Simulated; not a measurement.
## Electronic structure of Cl3HSi···H2O in real space

Input

```
crystal:
  periodic: [false, false, false]
  atoms:
    - { symbol: Si, position_ang: [0.248319, 0.077084, -0.210991] }
    - { symbol: H, position_ang: [0.08057, 0.045306, 1.243545] }
    - { symbol: Cl, position_ang: [2.271457, 0.025591, -0.574464] }
    - { symbol: Cl, position_ang: [-0.498503, 1.767905, -1.064745] }
    - { symbol: Cl, position_ang: [-0.560773, -1.610195, -1.058298] }
    - { symbol: O, position_ang: [-2.301672, 0.067184, 1.127812] }
    - { symbol: H, position_ang: [-2.82584, -0.696628, 0.84127] }
    - { symbol: H, position_ang: [-1.674959, -0.305947, 1.790372] }
basis:
  gaussian: { orbitals: "6-31G*" }
hamiltonian:
  xc: r2scan
relax:
  f_tol: 0.03
  max_steps: 50
output:
  orbitals: {}
```

Run with:

```sh
dft run input.yaml --threads 4 --pin off --max-ram 5120MiB --backend cpu --events-out ev --progress --plain --runs-dir out
```

The fields are those of the run's last geometry, not of the input's.

Computed with RKS r2SCAN/6-31G* in the program.

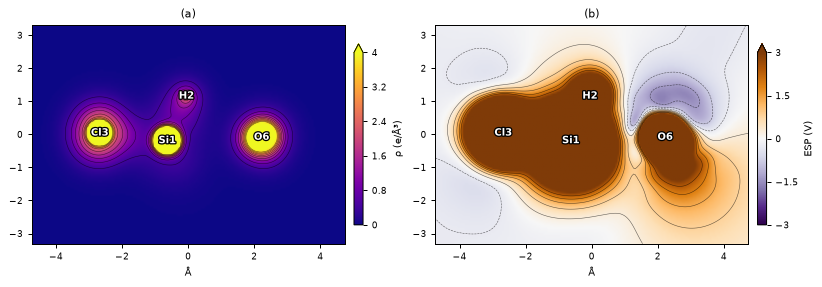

Figure 1. (a) electron density; (b) electrostatic potential on the plane of atoms H2, Si1 and Cl3.

Read the bonding off the picture.

- Atoms in the plane: Si, H, Cl and O.
- Si1···O6 (2.87 Å): the density falls to about 0.11 e/Å³ on the way.
- Si–Cl (2.06 Å): ρ is about 0.9 e/Å³ halfway.
- Si–H (1.46 Å): ρ at the midpoint is about 0.86 e/Å³.
- Outside the dense part of the complex the potential is most negative (−1.6 V) near O6.

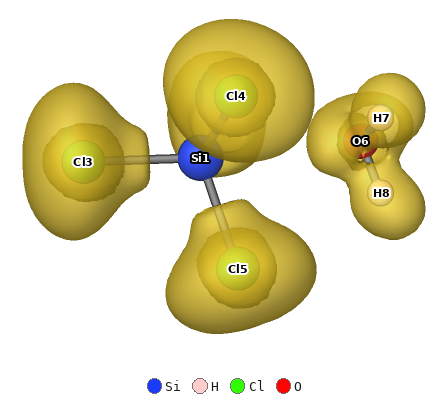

Figure 2. Isosurface of the electron localisation function at 0.75 (yellow), seen at a tilt. Only the valence region is drawn (cores and ρ < 0.01 e/Å³ removed).

Identify the bonds, lone pairs and shells in this picture.

The surface consists of one region around a hydrogen nucleus, three regions on Cl in which the atom's valence shell and bonds are merged and one joined region spread over several atoms (H, O), in which their bonds and any lone pairs are merged. Profiles from the grid: Si1···O6 (2.87 Å): the ELF is about 0.10 at the midpoint. Si–Cl (2.06 Å): the ELF peaks at about 0.90 between the atoms, as expected for a shared but strongly polarised pair.

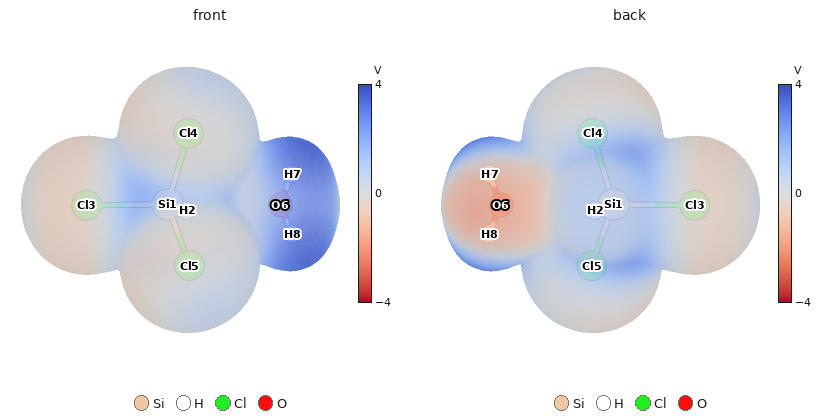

Figure 3. The electrostatic potential painted on the density surface at 0.004 e/bohr³, seen from the front and from behind; red is negative and blue positive.

Describe the electrostatic potential map.

The most negative region (about −1.5 V) lies over O6, the most positive (about +3.4 V) over H7 and H8. Cl3 shows a σ-hole: about +0.3 V at the tip opposite its bond, against about −0.3 V on its flanks. O6 is a likely acceptor of a hydrogen bond.

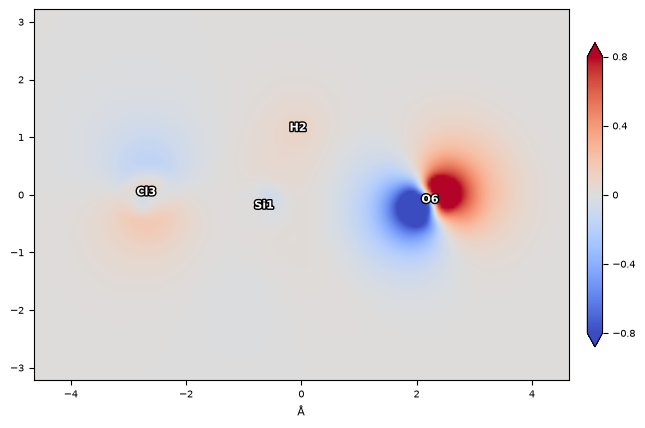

Figure 4. One frontier orbital on the plane of atoms H2, Si1 and Cl3 (values in Å⁻³ᐟ²; the overall sign is arbitrary).

Which orbital is it: HOMO or LUMO?

The HOMO, at −7.64 eV. By Hirshfeld shares it lies mainly on O6 (about 70 %), Cl5 (about 10 %) and Cl4 (about 5 %); largely a lone pair of O6.

Timing: the r2SCAN/6-31G* relaxation behind this (8 atoms in its input) took 54 s (wall time) on 4 threads of Arm Neoverse V1, with a peak memory of 0.18 GiB. The host was shared, and the program was a development build.
